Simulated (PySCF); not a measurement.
```xyz
13
charge 0, multiplicity 1
C    -1.5018    0.2836    1.0304
O    -0.2603    0.8537    0.6340
C     0.3046    0.5391   -0.5742
C     0.9087    1.7118   -1.1092
N     1.3142    2.7582   -1.4324
C     1.0109   -0.8252   -0.4575
F     0.0765   -1.7944   -0.7639
C     1.9421   -1.0550    0.4439
O     2.9091   -1.1894    1.0431
H    -2.1759    0.0010    0.2001
H    -1.8474    1.0416    1.8335
H    -1.4060   -0.7111    1.4991
H    -0.5412    0.3672   -1.2968
```

Geometry: a frame of a GFN2-xTB molecular-dynamics simulation, not a minimum.

Describe the molecule in this file.

The molecule is C5H4FNO2. As SMILES it reads `CO[C@@H](C#N)C(F)=C=O`. It has no ring. Among its groups: ether, nitrile, C–F bond. Coordination, clear cases only: 1 C tetrahedral; 1 O bent.

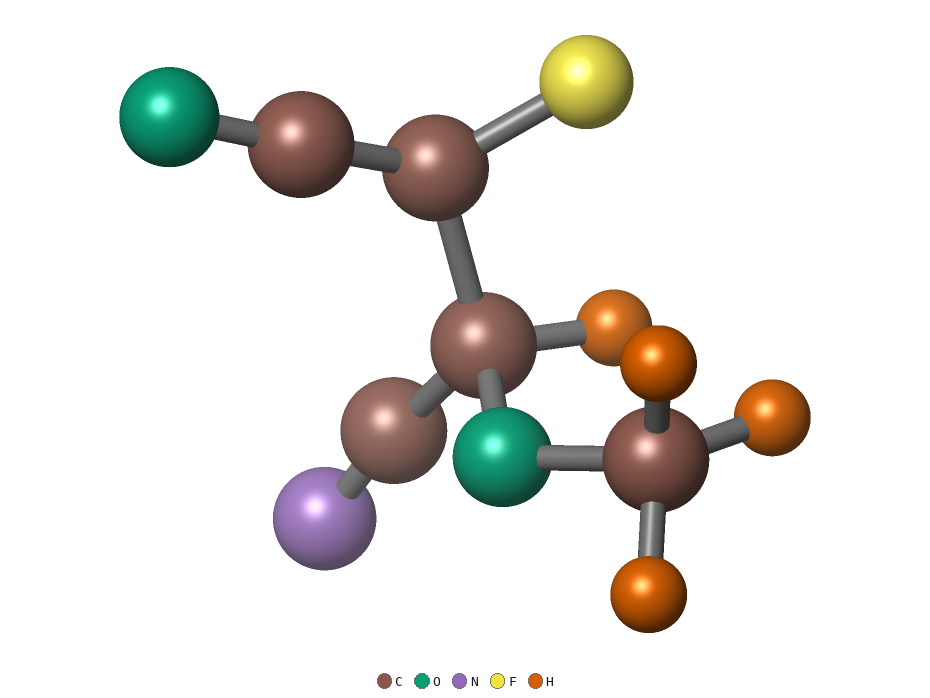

The PBE0/pcSseg-1 NMR shielding run behind this (13 atoms in its input) needed 59 s on one thread (processor not recorded).
